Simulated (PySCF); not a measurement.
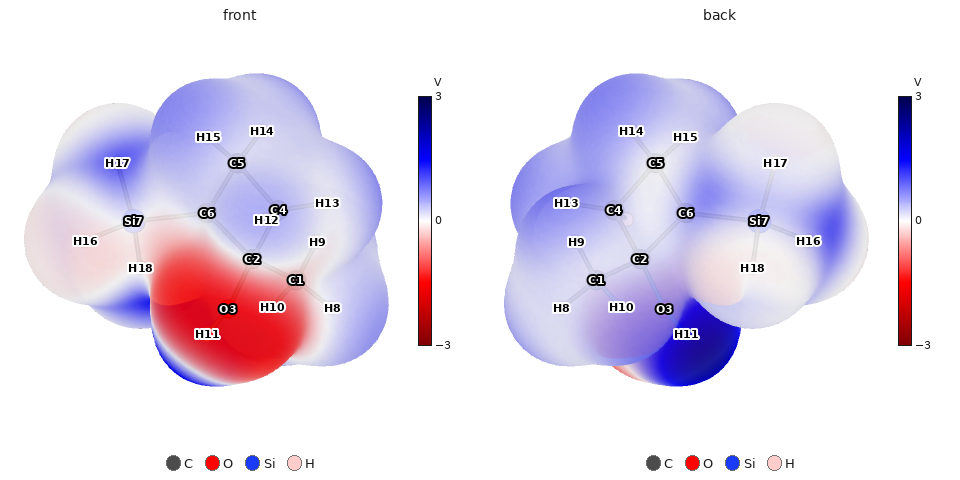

Figure 1: C₅H₁₁OSi (doublet). The electrostatic potential painted on the density surface at 0.002 e/bohr³, seen from the front and from behind; the colour scale runs from red (negative) to blue (positive).

Geometry: GFN2-xTB.

Computed with UKS B3LYP, pcH-1 on C H O Si, non-relativistic, mean-field spin-orbit, GIAO in PySCF 2.14.0, density-fitted response routines.

Input

```
{"job": {"kind": "epr", "basis": "pcH-1"}, "charge": 0, "multiplicity": 2}
C     -1.488374    -0.167662    -1.189321
C     -0.602559     0.515366    -0.145064
O     -0.377870     1.867445    -0.485795
C     -1.088041     0.348691     1.311187
C      0.079872    -0.617868     1.565942
C      0.626189    -0.281306     0.215672
Si     2.286293    -0.406275    -0.572555
H     -2.420660     0.383946    -1.292096
H     -1.704631    -1.189424    -0.890913
H     -0.977279    -0.186776    -2.150740
H      0.060468     1.897914    -1.343021
H     -1.002491     1.281685     1.860958
H     -2.089883    -0.057801     1.427402
H     -0.226134    -1.662382     1.670944
H      0.731852    -0.378907     2.408272
H      3.140247     0.765307    -0.320275
H      2.953889    -1.602011    -0.055661
H      2.090353    -0.503623    -2.026595
```

Command:

```sh
OMP_NUM_THREADS=1 python probes_run.py task.json out
```

Q: Describe the electrostatic potential map.

A: The most negative region (about −1.6 V) lies over O3, the most positive (about +2.3 V) over H11. O3 is a likely acceptor of a hydrogen bond.

Time and hardware: the PySCF run behind this (18 atoms in its input) took 95 s (wall time) on one thread of Arm Neoverse V1, with a peak memory of 0.97 GiB. The host was shared with other jobs.
